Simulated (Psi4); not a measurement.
Run report: GaBH3ClO, excited-state calculation

- system: GaBH3ClO
- method: TDA (CAM-B3LYP)/6-31G*, RKS (Psi4 1.11)

The geometry comes from this level: PBE0-D4/def2-TZVP.

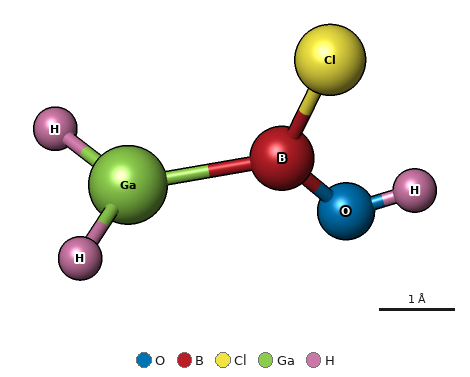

**Figure 1.** The input geometry (ball-and-stick view, seen at a tilt). Sticks mark near contacts. Bond lengths as drawn: B–Cl 1.79 Å, B–Ga 2.09 Å, B–O 1.34 Å, Ga–H 1.57 Å and H–O 0.97 Å.

### The input (calc.in)
```python
memory 1.6 GB

molecule geom {
  0 1
  O     -0.845500    -1.229100     0.927100
  B     -0.031900    -0.664900     0.017900
  Cl     0.899000    -1.736200    -1.070500
  Ga     0.202400     1.406200    -0.190800
  H     -0.850900    -2.194300     0.905900
  H     -0.691300     2.232500    -1.186100
  H      1.318000     2.185900     0.596500
  symmetry c1
}

set basis 6-31G*
set puream true
set scf_type pk
set dft_radial_points 99
set dft_spherical_points 590
set save_jk true

from psi4.driver.procrouting.response.scf_response import tdscf_excitations
E, wfn = energy('cam-b3lyp', return_wfn=True)
states = tdscf_excitations(wfn, states=4, tda=True)
```

Machine: 1 thread of Intel Xeon @ 2.90GHz (Ice Lake), 16 GiB of memory available, shared host.

Command:
```bash
psi4 calc.in calc.out -n 1
```

### Log
```
Psi4 1.11 release

   => Loading Basis Set <=

    Name: 6-31G*
    Role: ORBITAL
    Keyword: BASIS

         ---------------------------------------------------------
                                   SCF
                              RKS Reference
                        1 Threads,   1525 MiB Core
         ---------------------------------------------------------

  ==> Geometry <==

    Molecular point group: c1
    Full point group: C1

    Geometry (in Angstrom), charge = 0, multiplicity = 1:

       Center              X                  Y                   Z               Mass
    ------------   -----------------  -----------------  -----------------  -----------------
         O           -1.079118485277    -1.314763864064     1.190241211634    15.994914619570
         B           -0.265518485277    -0.750563864064     0.281041211634    11.009305360000
         CL           0.665381514723    -1.821863864064    -0.807358788366    34.968852682000
         GA          -0.031218485277     1.320536135936     0.072341211634    68.925573500000
         H           -1.084518485277    -2.279963864064     1.169041211634     1.007825032230
         H           -0.924918485277     2.146836135936    -0.922958788366     1.007825032230
         H            1.084381514723     2.100236135936     0.859641211634     1.007825032230

  Running in c1 symmetry.

  Rotational constants: A =      0.20404  B =      0.05747  C =      0.04573 [cm^-1]
  Rotational constants: A =   6116.87609  B =   1723.04181  C =   1370.87887 [MHz]
  Nuclear repulsion =  275.852652829301860

  Charge       = 0
  Multiplicity = 1
  Electrons    = 64
  Nalpha       = 32
  Nbeta        = 32

  ==> Algorithm <==

  SCF Algorithm Type is PK.
  DIIS enabled.
  MOM disabled.
  Fractional occupation disabled.
  Guess Type is SAD.
  Energy threshold   = 1.00e-06
  Density threshold  = 1.00e-06
  Integral threshold = 1.00e-12

  ==> Primary Basis <==

  Basis Set: 6-31G*
    Blend: 6-31G*
    Number of shells: 38
    Number of basis functions: 84
    Number of Cartesian functions: 90
    Spherical Harmonics?: true
    Max angular momentum: 2

  ==> DFT Potential <==

   => LibXC <=

    Version 7.1.2

   => Composite Functional: CAM-B3LYP <=

    CAM-B3LYP Hyb-GGA Exchange-Correlation Functional

    Deriv               =              1
    GGA                 =           TRUE
    Meta                =          FALSE

    Exchange Hybrid     =           TRUE
    MP2 Hybrid          =          FALSE

   => Exchange Functionals <=

    0.3500         Becke 88 [omega = 0.3300]
    0.4600   Short-range recipe for B88 functional - erf [omega = 0.3300]

   => Exact (HF) Exchange <=

    0.4600            HF,LR [omega = 0.3300]
    0.1900               HF

   => Correlation Functionals <=

    0.1900   Vosko, Wilk & Nusair (VWN5)
    0.8100   Lee, Yang & Parr

   => LibXC Density Thresholds  <==

    XC_HYB_GGA_XC_CAM_B3LYP:  1.00E-14

   => Molecular Quadrature <=

    Radial Scheme          =       TREUTLER
    Pruning Scheme         =           NONE
    Nuclear Scheme         =       TREUTLER

    Blocking Scheme        =         OCTREE
    BS radius alpha        =              1
    Pruning alpha          =              1
    Radial Points          =             99
    Spherical Points       =            590
    Total Points           =         390202
    Total Blocks           =           2833
    Max Points             =            256
    Max Functions          =             81
    Weights Tolerance      =       1.00E-15

  ==> Integral Setup <==

  Using in-core PK algorithm.
   Calculation information:
      Number of atoms:                   7
      Number of AO shells:              38
      Number of primitives:            112
      Number of atomic orbitals:        90
      Number of basis functions:        84

      Integral cutoff                 1.00e-12
      Number of threads:                 1

  Performing in-core PK
  Using 19122705 doubles for integral storage.
  We computed 228129 shell quartets total.
  Whereas there are 274911 unique shell quartets.

  Computing range-separated integrals for PK
  We computed 228129 wK shell quartets total.
  Whereas there are 274911 wK unique shell quartets.

  ==> DiskJK: Disk-Based J/K Matrices <==

    J tasked:                  Yes
    K tasked:                  Yes
    wK tasked:                 Yes
    Omega:               3.300E-01
    Memory [MiB]:              466
    Schwarz Cutoff:          1E-12

  Cached 100.0% of DFT collocation blocks in 0.662 [GiB].

  Minimum eigenvalue in the overlap matrix is 1.1021019482E-02.
  Reciprocal condition number of the overlap matrix is 2.4866350110E-03.
    Using symmetric orthogonalization.

  ==> Pre-Iterations <==

  SCF Guess: Superposition of Atomic Densities via on-the-fly atomic UHF (no occupation information).

   -------------------------
    Irrep   Nso     Nmo
   -------------------------
     A         84      84
   -------------------------
    Total      84      84
   -------------------------

  ==> Iterations <==

                        Total Energy        Delta E     RMS |[F,P]|

   @RKS iter SAD: -2482.86290857584754   -2.48286e+03   0.00000e+00
   @RKS iter   1: -2484.77359833798937   -1.91069e+00   3.53765e-02 DIIS/ADIIS
   @RKS iter   2: -2440.80842644579707    4.39652e+01   1.09765e-01 ADIIS
   @RKS iter   3: -2484.94528151488930   -4.41369e+01   3.90138e-02 DIIS/ADIIS
   @RKS iter   4: -2486.76203508830258   -1.81675e+00   2.68267e-03 DIIS/ADIIS
   @RKS iter   5: -2486.76706868949032   -5.03360e-03   2.01459e-03 DIIS/ADIIS
   @RKS iter   6: -2486.77732403238406   -1.02553e-02   1.13548e-04 DIIS/ADIIS
   @RKS iter   7: -2486.77737637209611   -5.23397e-05   3.18466e-05 DIIS
   @RKS iter   8: -2486.77738114921704   -4.77712e-06   8.83102e-06 DIIS
   @RKS iter   9: -2486.77738164084212   -4.91625e-07   3.09952e-06 DIIS
   @RKS iter  10: -2486.77738170638850   -6.55464e-08   7.50466e-07 DIIS
  Energy and wave function converged.

  ==> Post-Iterations <==

   Electrons on quadrature grid:
      Ntotal   =   63.9999998269 ; deviation = -1.731e-07

    Orbital Energies [Eh]
    ---------------------

    Doubly Occupied:

       1A   -372.626546     2A   -101.595803     3A    -46.016952
       4A    -40.775999     5A    -40.772002     6A    -40.771749
       7A    -19.262649     8A     -9.530618     9A     -7.291661
      10A     -7.286789    11A     -7.285794    12A     -6.896934
      13A     -5.594076    14A     -3.884617    15A     -3.873335
      16A     -3.872232    17A     -1.138723    18A     -0.917755
      19A     -0.915445    20A     -0.910614    21A     -0.909294
      22A     -0.905488    23A     -0.903615    24A     -0.662438
      25A     -0.545648    26A     -0.527214    27A     -0.469224
      28A     -0.464592    29A     -0.395306    30A     -0.395259
      31A     -0.360809    32A     -0.326740

    Virtual:

      33A     -0.029175    34A      0.026425    35A      0.086651
      36A      0.098418    37A      0.117888    38A      0.125056
      39A      0.126001    40A      0.168191    41A      0.191513
      42A      0.254705    43A      0.284287    44A      0.313262
      45A      0.443440    46A      0.449063    47A      0.472099
      48A      0.501341    49A      0.520279    50A      0.555086
      51A      0.572690    52A      0.606611    53A      0.624868
      54A      0.661442    55A      0.673228    56A      0.733091
      57A      0.808723    58A      0.847713    59A      0.874617
      60A      0.930740    61A      0.931758    62A      1.036360
      63A      1.037988    64A      1.058989    65A      1.087826
      66A      1.142320    67A      1.171048    68A      1.361414
      69A      1.374807    70A      1.457705    71A      1.554688
      72A      1.703605    73A      1.793617    74A      1.854509
      75A      1.920857    76A      2.247910    77A      2.313192
      78A      2.566365    79A      2.874604    80A      2.890073
      81A      2.951256    82A      2.984319    83A      3.026368
      84A      3.055313

    Final Occupation by Irrep:
              A
    DOCC [    32 ]
    NA   [    32 ]
    NB   [    32 ]

  @RKS Final Energy: -2486.77738170638850

   => Energetics <=

    Nuclear Repulsion Energy =            275.8526528293018600
    One-Electron Energy =               -4006.7796893651402570
    Two-Electron Energy =                1334.4436311676718105
    DFT Exchange-Correlation Energy =     -90.2939763382217251
    Empirical Dispersion Energy =           0.0000000000000000
    VV10 Nonlocal Energy =                  0.0000000000000000
    Total Energy =                      -2486.7773817063884962

Computation Completed

Properties will be evaluated at   0.000000,   0.000000,   0.000000 [a0]

Properties computed using the SCF density matrix

 Multipole Moments:

 ------------------------------------------------------------------------------------
     Multipole            Electronic (a.u.)      Nuclear  (a.u.)        Total (a.u.)
 ------------------------------------------------------------------------------------

 L = 1.  Multiply by 2.5417464519 to convert [e a0] to [Debye]
 Dipole X            :          0.7399487           -1.0240106           -0.2840618
 Dipole Y            :          3.9386085           -4.4198564           -0.4812480
 Dipole Z            :         -0.7306207            1.0399872            0.3093665
 Magnitude           :                                                    0.6387475

 ------------------------------------------------------------------------------------

	total time  =         11 seconds =       0.18 minutes

******************************************************************************************
**********                               WARNING                                **********
**********       The names of excited state variables changed between 1.5       **********
**********     and 1.6. For a quick solution, remove the symmetry specifier     **********
**********   from the variable name. For full details, see 'Notes on Psivars'   **********
**********                        in the documentation.                         **********
******************************************************************************************

         ---------------------------------------------------------
                         TDSCF excitation energies
         ---------------------------------------------------------

  ==> Options <==

     Residual threshold  : 1.0000e-04
     Initial guess       : denominators
     Reference           : RHF
     Solver type         : TDA (Davidson)

  ==> Requested Excitations <==

      4 singlet states with A symmetry

  ==> Seeking the lowest 4 singlet states with A symmetry

                         Generalized Davidson Solver

  ==> Options <==

    Max number of iterations        = 60
    Eigenvector tolerance           = 1.0000e-04
    Max number of expansion vectors = 800

  => Iterations <=
                           Max[D[value]]     Max[|R|]   # vectors
  DavidsonSolver iter   1:   2.68309e-01  7.62640e-02     16
  DavidsonSolver iter   2:   1.00749e-02  1.81212e-02     20
  DavidsonSolver iter   3:   4.46206e-04  4.13242e-03     24
  DavidsonSolver iter   4:   2.00364e-05  1.67041e-03     28
  DavidsonSolver iter   5:   1.16484e-05  3.67161e-03     32
  DavidsonSolver iter   6:   2.36714e-04  8.11916e-03     35
  DavidsonSolver iter   7:   8.37914e-05  2.01941e-03     36
  DavidsonSolver iter   8:   4.51542e-06  5.71828e-04     37
  DavidsonSolver iter   9:   4.26401e-07  1.69709e-04     38
  DavidsonSolver iter  10:   3.88839e-08  6.93071e-05     39      Converged

******************************************************************************************
**********                               WARNING                                **********
**********  Length-gauge rotatory strengths are **NOT** gauge-origin invariant  **********
******************************************************************************************

                                    Excitation Energy         Total Energy        Oscillator Strength             Rotatory Strength
     #   Sym: GS->ES (Trans)        au              eV              au          au (length)    au (velocity)    au (length)    au (velocity)
    ---- -------------------- --------------- --------------- --------------- --------------- --------------- --------------- ---------------
     1        A->A (1 A)       0.16815         4.57561        -2486.60923      0.0042          0.0017          0.0005         -0.0002
     2        A->A (1 A)       0.19348         5.26474        -2486.58391      0.0000          0.0000         -0.0007         -0.0002
     3        A->A (1 A)       0.21968         5.97780        -2486.55770      0.0454          0.0019         -0.0013         -0.0002
     4        A->A (1 A)       0.26531         7.21950        -2486.51207      0.0090          0.0019         -0.0013         -0.0043

Contributing excitations
Only contributions with abs(coeff) > 1.00e-01 will be printed:

Excited State    1 (1 A):   0.16815 au   270.97 nm f = 0.0042
  Sums of squares: Xssq =  1.000000e+00
     32a  ->  33a     0.984488 (96.922%)

Excited State    2 (1 A):   0.19348 au   235.50 nm f = 0.0000
  Sums of squares: Xssq =  1.000000e+00
     31a  ->  33a    -0.993916 (98.787%)

Excited State    3 (1 A):   0.21968 au   207.41 nm f = 0.0454
  Sums of squares: Xssq =  1.000000e+00
     32a  ->  34a    -0.979746 (95.990%)

Excited State    4 (1 A):   0.26531 au   171.74 nm f = 0.0090
  Sums of squares: Xssq =  1.000000e+00
     29a  ->  34a     0.127659 ( 1.630%)
     30a  ->  33a     0.971101 (94.304%)

******************************************************************************************
**********                               WARNING                                **********
**********       The names of excited state variables changed between 1.5       **********
**********     and 1.6. For a quick solution, remove the symmetry specifier     **********
**********   from the variable name. For full details, see 'Notes on Psivars'   **********
**********                        in the documentation.                         **********
******************************************************************************************

    Psi4 run time: 0:00:35.67
```

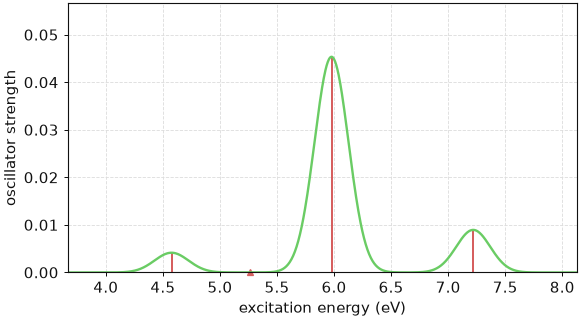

**Figure 2.** Computed excitations as sticks (degenerate states added up, dark ones marked on the axis), with a Gaussian envelope of 0.35 eV full width at half maximum, scaled to the tallest. Of the 4 states the lowest lies at 4.58 eV (f = 0.004); the strongest line is at 5.98 eV, or 207 nm (f = 0.045).

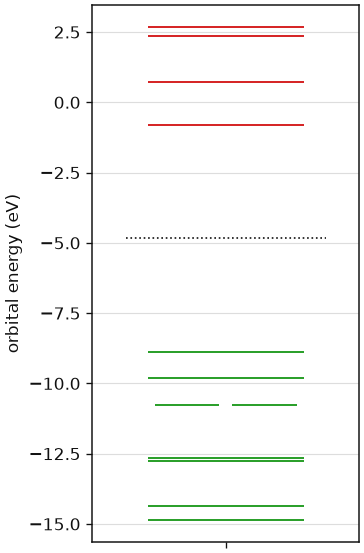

**Figure 3.** Orbital energies near the frontier; the dotted line parts filled from empty levels, and levels within 0.02 eV of each other stand side by side. Highest filled −8.89 eV, lowest empty −0.79 eV, 8.10 eV apart.

### Key numbers

```json
{"quantity": "outcome", "value": "converged"}
{"quantity": "total energy", "value": "−2486.777382 hartree"}
{"quantity": "basis functions", "value": "84"}
{"quantity": "HOMO", "value": "−8.89 eV"}
{"quantity": "LUMO", "value": "−0.79 eV"}
{"quantity": "dipole moment", "value": "1.62 D"}
{"quantity": "lowest excitation", "value": "4.58 eV"}
{"quantity": "wall time", "value": "37 s"}
{"quantity": "peak memory", "value": "1.1 GiB"}
```
